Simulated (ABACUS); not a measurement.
**Band-structure run, with input and output: HfIn₄SiO₆ (part 1 of 2)**

System: HfIn₄SiO₆ (Cm, 12 atoms in the cell).
Method: Kohn-Sham DFT of a periodic cell, PBE, PseudoDojo NC FR 0.4 PBE standard, no spin polarisation (ABACUS 3.10.1).

The structure was built on a prototype by a generator; it need not be a known phase. It belongs to a series of runs on one base structure; here: bands on the converged density.

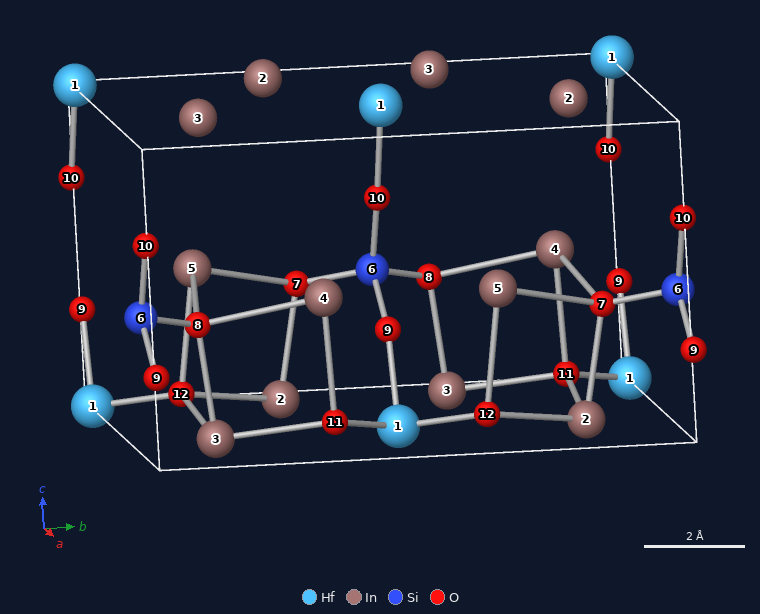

**Figure 1.** The structure as given in the input (ball-and-stick view of the cell 2 times as large as that of the calculation, set on its symmetry axes, seen slightly off an axis; atoms are numbered from 1 in the order of the input). An atom can appear more than once, as a periodic image.

The input:
```
INPUT_PARAMETERS
suffix              HfIn4SiO6
calculation         nscf
basis_type          lcao
pseudo_dir          ./
orbital_dir         ./
symmetry            -1
dft_functional      pbe
ecutwfc             100.0
pseudo_rcut         7
nspin               1
nbands              69
ks_solver           genelpa
smearing_method     fd
smearing_sigma      0.00367493
scf_thr             1e-07
scf_nmax            100
mixing_type         broyden
mixing_beta         0.7
init_chg            file
out_band            1
```

File STRU:
```
ATOMIC_SPECIES
Hf 178.4900 Hf.upf
In 114.8180 In.upf
Si 28.0850 Si.upf
O 15.9990 O.upf

NUMERICAL_ORBITAL
Hf_confined-atom_8au_3s2p2d1f.orb
In_confined-atom_8au_2s2p2d.orb
Si_confined-atom_7au_2s2p1d.orb
O_confined-atom_6au_2s2p1d.orb

LATTICE_CONSTANT
1.8897261246

LATTICE_VECTORS
3.2302300000 -5.5776800000 -0.0247000000
3.2302300000 5.5776800000 -0.0247000000
-1.4906800000 0.0000000000 6.3203000000

ATOMIC_POSITIONS
Direct

Hf
0.0
1
0.1017800000 0.1017800000 0.0091200000 1 1 1

In
0.0
4
0.7922200000 0.4820400000 0.0081800000 1 1 1
0.4820400000 0.7922200000 0.0081800000 1 1 1
0.5447200000 0.2198300000 0.4839800000 1 1 1
0.2198300000 0.5447200000 0.4839800000 1 1 1

Si
0.0
1
0.8543300000 0.8543300000 0.4452300000 1 1 1

O
0.0
6
0.8350000000 0.5882200000 0.3810400000 1 1 1
0.5882200000 0.8350000000 0.3810400000 1 1 1
0.0289900000 0.0289900000 0.2950000000 1 1 1
0.9792000000 0.9792000000 0.6955500000 1 1 1
0.4285200000 0.1451400000 0.0743500000 1 1 1
0.1451400000 0.4285200000 0.0743500000 1 1 1
```

File KPT:
```
K_POINTS
14
Line
0.00000000 0.00000000 0.00000000 6 // G
-0.33385425 -0.33385425 0.03994912 6 // Y
-0.38143158 -0.38143158 0.44351266 6 // F
-0.28627693 -0.28627693 0.63638558 6 // H
0.00000000 0.00000000 0.50000000 6 // Z
-0.50000000 0.50000000 0.50000000 6 // I
-0.61856842 0.38143158 0.55648734 1 // F1
-0.71372307 0.28627693 0.36361442 6 // H1
-0.66614575 0.33385425 -0.03994912 6 // Y1
-0.50000000 0.50000000 0.00000000 6 // X
0.00000000 0.00000000 0.00000000 6 // G
-0.50000000 0.00000000 0.00000000 1 // N
-0.50000000 0.00000000 0.50000000 6 // M
0.00000000 0.00000000 0.00000000 1 // G
```

Hardware: 4 threads of Intel Xeon (Granite Rapids), 16 GiB of memory available, shared host.

Run as:
```bash
OMP_NUM_THREADS=1 mpirun -np 4 abacus > log
```

The program's output:
```
ABACUS v3.10.1

               Atomic-orbital Based Ab-initio Computation at UStc

 ------------------------------------------------------------------------------------

 READING GENERAL INFORMATION
                           global_out_dir = OUT.HfIn4SiO6/
                           global_in_card = INPUT
                               pseudo_dir = ./
                              orbital_dir = ./
                                    DSIZE = 4
                                    GSIZE = 1

 READING UNITCELL INFORMATION
                                    ntype = 4
                  lattice constant (Bohr) = 1.88973
              lattice constant (Angstrom) = 1

 READING ATOM TYPE 1
                               atom label = Hf
                      L=0, number of zeta = 3
                      L=1, number of zeta = 2
                      L=2, number of zeta = 2
                      L=3, number of zeta = 1
             number of atom for this type = 1

 READING ATOM TYPE 2
                               atom label = In
                      L=0, number of zeta = 2
                      L=1, number of zeta = 2
                      L=2, number of zeta = 2
             number of atom for this type = 4

 READING ATOM TYPE 3
                               atom label = Si
                      L=0, number of zeta = 2
                      L=1, number of zeta = 2
                      L=2, number of zeta = 1
             number of atom for this type = 1

 READING ATOM TYPE 4
                               atom label = O
                      L=0, number of zeta = 2
                      L=1, number of zeta = 2
                      L=2, number of zeta = 1
             number of atom for this type = 6

                        TOTAL ATOM NUMBER = 12
DIRECT COORDINATES
    atom                   x                   y                   z     mag                  vx                  vy                  vz
taud_Hf1            0.1017800000        0.1017800000        0.0091200000  0.0000        0.0000000000        0.0000000000        0.0000000000
taud_In1            0.7922200000        0.4820400000        0.0081800000  0.0000        0.0000000000        0.0000000000        0.0000000000
taud_In2            0.4820400000        0.7922200000        0.0081800000  0.0000        0.0000000000        0.0000000000        0.0000000000
taud_In3            0.5447200000        0.2198300000        0.4839800000  0.0000        0.0000000000        0.0000000000        0.0000000000
taud_In4            0.2198300000        0.5447200000        0.4839800000  0.0000        0.0000000000        0.0000000000        0.0000000000
taud_Si1            0.8543300000        0.8543300000        0.4452300000  0.0000        0.0000000000        0.0000000000        0.0000000000
taud_O1            0.8350000000        0.5882200000        0.3810400000  0.0000        0.0000000000        0.0000000000        0.0000000000
taud_O2            0.5882200000        0.8350000000        0.3810400000  0.0000        0.0000000000        0.0000000000        0.0000000000
taud_O3            0.0289900000        0.0289900000        0.2950000000  0.0000        0.0000000000        0.0000000000        0.0000000000
taud_O4            0.9792000000        0.9792000000        0.6955500000  0.0000        0.0000000000        0.0000000000        0.0000000000
taud_O5            0.4285200000        0.1451400000        0.0743500000  0.0000        0.0000000000        0.0000000000        0.0000000000
taud_O6            0.1451400000        0.4285200000        0.0743500000  0.0000        0.0000000000        0.0000000000        0.0000000000

                          Volume (Bohr^3) = 1534.15
                             Volume (A^3) = 227.337

 Lattice vectors: (Cartesian coordinate: in unit of a_0)
             +3.23023            -5.57768             -0.0247
             +3.23023            +5.57768             -0.0247
             -1.49068                  +0             +6.3203
 Reciprocal vectors: (Cartesian coordinate: in unit of 2 pi/a_0)
            +0.155067           -0.089643          +0.0365736
            +0.155067           +0.089643          +0.0365736
          +0.00121202                  -0           +0.158506
 The esolver type has been set to : ksdft_lcao

                PAO radial cut off (Bohr) = 7

 Read in pseudopotential file is Hf.upf
                     pseudopotential type = NC
          exchange-correlation functional = PBE
                 nonlocal core correction = 1
                        valence electrons = 12
                                     lmax = 3
                           number of zeta = 4
                     number of projectors = 8
                           L of projector = 0
                           L of projector = 0
                           L of projector = 1
                           L of projector = 1
                           L of projector = 2
                           L of projector = 2
                           L of projector = 3
                           L of projector = 3
                PAO radial cut off (Bohr) = 7

 Read in pseudopotential file is In.upf
                     pseudopotential type = NC
          exchange-correlation functional = PBE
                 nonlocal core correction = 1
                        valence electrons = 13
                                     lmax = 2
                           number of zeta = 3
                     number of projectors = 6
                           L of projector = 0
                           L of projector = 0
                           L of projector = 1
                           L of projector = 1
                           L of projector = 2
                           L of projector = 2
                PAO radial cut off (Bohr) = 7

 Read in pseudopotential file is Si.upf
                     pseudopotential type = NC
          exchange-correlation functional = PBE
                 nonlocal core correction = 1
                        valence electrons = 4
                                     lmax = 2
                           number of zeta = 2
                     number of projectors = 6
                           L of projector = 0
                           L of projector = 0
                           L of projector = 1
                           L of projector = 1
                           L of projector = 2
                           L of projector = 2
                PAO radial cut off (Bohr) = 7

 Read in pseudopotential file is O.upf
                     pseudopotential type = NC
          exchange-correlation functional = PBE
                 nonlocal core correction = 1
                        valence electrons = 6
                                     lmax = 2
                           number of zeta = 2
                     number of projectors = 5
                           L of projector = 0
                           L of projector = 0
                           L of projector = 1
                           L of projector = 1
                           L of projector = 2
     initial pseudo atomic orbital number = 74

 SETUP THE ELECTRONS NUMBER
            electron number of element Hf = 12
      total electron number of element Hf = 12
            electron number of element In = 13
      total electron number of element In = 52
            electron number of element Si = 4
      total electron number of element Si = 4
             electron number of element O = 6
       total electron number of element O = 36
            AUTOSET number of electrons:  = 104
                           occupied bands = 52
                                   NLOCAL = 189
                                   NBANDS = 69
                                   NBANDS = 69
                                   NLOCAL = 189

%%%%%%%%%%%%%%%%%%%%%%%%%%%%%%%%%%%%%%%%%%%%%%%%%%%%%%%%%%%%%%%%%%%%%%%%%%%%%%%%%%%%%%%%%%%%%%%%%%%%%%%%%%
 Warning: the number of valence electrons in pseudopotential > 4 for Hf: [Xe] 4f14 5d2 6s2
 Warning: the number of valence electrons in pseudopotential > 3 for In: [Kr] 4d10 5s2 5p1
 Pseudopotentials with additional electrons can yield (more) accurate outcomes, but may be less efficient.
 If you're confident that your chosen pseudopotential is appropriate, you can safely ignore this warning.
%%%%%%%%%%%%%%%%%%%%%%%%%%%%%%%%%%%%%%%%%%%%%%%%%%%%%%%%%%%%%%%%%%%%%%%%%%%%%%%%%%%%%%%%%%%%%%%%%%%%%%%%%%

 SETUP THE PLANE WAVE BASIS
 energy cutoff for charge/potential (unit:Ry) = 400
            fft grid for charge/potential = [ 80, 80, 80 ]
                        fft grid division = [ 4, 4, 4 ]
        big fft grid for charge/potential = [ 20, 20, 20 ]
                                     nbxx = 2000
                                     nrxx = 128000

 SETUP PLANE WAVES FOR CHARGE/POTENTIAL
                    number of plane waves = 207275
                         number of sticks = 4093

 PARALLEL PW FOR CHARGE/POTENTIAL
     PROC   COLUMNS(POT)             PW
        1           1023          51819
        2           1024          51819
        3           1023          51819
        4           1023          51818
 --------------- sum -------------------
        4           4093         207275
                            number of |g| = 35866
                                  max |g| = 36.1814
                                  min |g| = 0

----------- Double Check Mixing Parameters Begin ------------
mixing_type: broyden
mixing_beta: 0.7
mixing_gg0: 1
mixing_gg0_min: 0.1
mixing_ndim: 8
----------- Double Check Mixing Parameters End ------------

 SETUP K-POINTS
                                    nspin = 1
                                   nkstot = 69
K-POINTS DIRECT COORDINATES
 KPOINTS    DIRECT_X    DIRECT_Y    DIRECT_Z  WEIGHT
       1  0.00000000  0.00000000  0.00000000  1.0000
       2 -0.05564238 -0.05564238  0.00665819  1.0000
       3 -0.11128475 -0.11128475  0.01331637  1.0000
       4 -0.16692713 -0.16692713  0.01997456  1.0000
       5 -0.22256950 -0.22256950  0.02663275  1.0000
       6 -0.27821187 -0.27821187  0.03329093  1.0000
       7 -0.33385425 -0.33385425  0.03994912  1.0000
       8 -0.34178380 -0.34178380  0.10720971  1.0000
       9 -0.34971336 -0.34971336  0.17447030  1.0000
      10 -0.35764292 -0.35764292  0.24173089  1.0000
      11 -0.36557247 -0.36557247  0.30899148  1.0000
      12 -0.37350203 -0.37350203  0.37625207  1.0000
      13 -0.38143158 -0.38143158  0.44351266  1.0000
      14 -0.36557247 -0.36557247  0.47565815  1.0000
      15 -0.34971336 -0.34971336  0.50780363  1.0000
      16 -0.33385425 -0.33385425  0.53994912  1.0000
      17 -0.31799515 -0.31799515  0.57209461  1.0000
      18 -0.30213604 -0.30213604  0.60424009  1.0000
      19 -0.28627693 -0.28627693  0.63638558  1.0000
      20 -0.23856411 -0.23856411  0.61365465  1.0000
      21 -0.19085129 -0.19085129  0.59092372  1.0000
      22 -0.14313846 -0.14313846  0.56819279  1.0000
      23 -0.09542564 -0.09542564  0.54546186  1.0000
      24 -0.04771282 -0.04771282  0.52273093  1.0000
      25  0.00000000  0.00000000  0.50000000  1.0000
      26 -0.08333333  0.08333333  0.50000000  1.0000
      27 -0.16666667  0.16666667  0.50000000  1.0000
      28 -0.25000000  0.25000000  0.50000000  1.0000
      29 -0.33333333  0.33333333  0.50000000  1.0000
      30 -0.41666667  0.41666667  0.50000000  1.0000
[... 39 further k points ...]

           k-point number in this process = 69
       minimum distributed K point number = 69

[... K-POINTS CARTESIAN COORDINATES: 69 rows ...]

[... K-POINTS DIRECT COORDINATES: 69 rows ...]

 SETUP PLANE WAVES FOR WAVE FUNCTIONS
     energy cutoff for wavefunc (unit:Ry) = 100
              fft grid for wave functions = [ 80, 80, 80 ]
                    number of plane waves = 29253
                         number of sticks = 1111

 PARALLEL PW FOR WAVE FUNCTIONS
     PROC   COLUMNS(POT)             PW
        1            278           7314
        2            278           7314
        3            277           7311
        4            278           7314
 --------------- sum -------------------
        4           1111          29253

 SET NONLOCAL PSEUDOPOTENTIAL PROJECTORS
 SET NONLOCAL PSEUDOPOTENTIAL PROJECTORS
 SET NONLOCAL PSEUDOPOTENTIAL PROJECTORS
 SET NONLOCAL PSEUDOPOTENTIAL PROJECTORS
 max number of nonlocal projetors among all species is 8

 -------------------------------------------
 NONSELF-CONSISTENT
 -------------------------------------------

 SETUP SEARCHING RADIUS FOR PROGRAM TO SEARCH ADJACENT ATOMS
                  longest orb rcut (Bohr) = 8
   longest nonlocal projector rcut (Bohr) = 2.46
                     search radius (Bohr) = 20.9
              searching radius is (Bohr)) = 20.9
         searching radius unit is (Bohr)) = 1.89
                         PeriodicBoundary = 1
                        Radius(unit:lat0) = 11.1
                                   glayer = [ 4, 4, 3 ]
                             glayer_minus = [ 3, 3, 2 ]

Find the coordinate range of the input atom(unit:lat0).
                                  min_tau = [ -22.6, -35.3, -12.8 ]
                                  max_tau = [ 27.7, 35.3, 17.1 ]
                                BoxNumber = [ 7, 7, 5 ]

 SETUP EXTENDED REAL SPACE GRID FOR GRID INTEGRATION
                          real space grid = [ 80, 80, 80 ]
                 big cell numbers in grid = [ 20, 20, 20 ]
             meshcell numbers in big cell = [ 4, 4, 4 ]
                        extended fft grid = [ 16, 16, 14 ]
                dimension of extened grid = [ 53, 53, 49 ]
                            UnitCellTotal = 27
              Atom number in sub-FFT-grid = 12
    Local orbitals number in sub-FFT-grid = 189
                                ParaV.nnr = 103757
                                 init_chg = file
 try to read charge from file
 Read in the charge density: OUT.HfIn4SiO6//HfIn4SiO6-CHARGE-DENSITY.restart

 LCAO ALGORITHM --------------- ION=   1  ELEC=   1--------------------------------
[... levels at 69 k points of this process ...]

 Density error is 0.00000000000
----------------------------------------------------------
     Energy           Rydberg                 eV
----------------------------------------------------------
 E_KohnSham     -851.8868162671      -11590.5147523122
 E_KS(sigma->0) -851.8867959591      -11590.5144760077
 E_Harris       -851.8868162671      -11590.5147523122
 E_band         -37.9396040332       -516.1947947153
 E_one_elec     -317.4827756586      -4319.5747658131
 E_Hartree      224.8836892997       3059.6995617377
 E_xc           -242.1665898302      -3294.8454869200
 E_Ewald        -517.1210994620      -7035.7935087078
 E_entropy(-TS) -0.0000406160        -0.0005526090
 E_descf        0.0000000000         0.0000000000
 E_exx          0.0000000000         0.0000000000
 E_Fermi        0.5629097742         7.6587803884
----------------------------------------------------------

 charge density convergence is achieved
 final etot is -11590.514752 eV
 EFERMI = 7.6587803884 eV
```

The ABACUS run behind this (12 atoms in its input, one SCF iteration) took 4.6 s (wall time) on 4 MPI ranks of Intel Xeon 6975P-C (Granite Rapids). The machine was shared, so the time is rough.
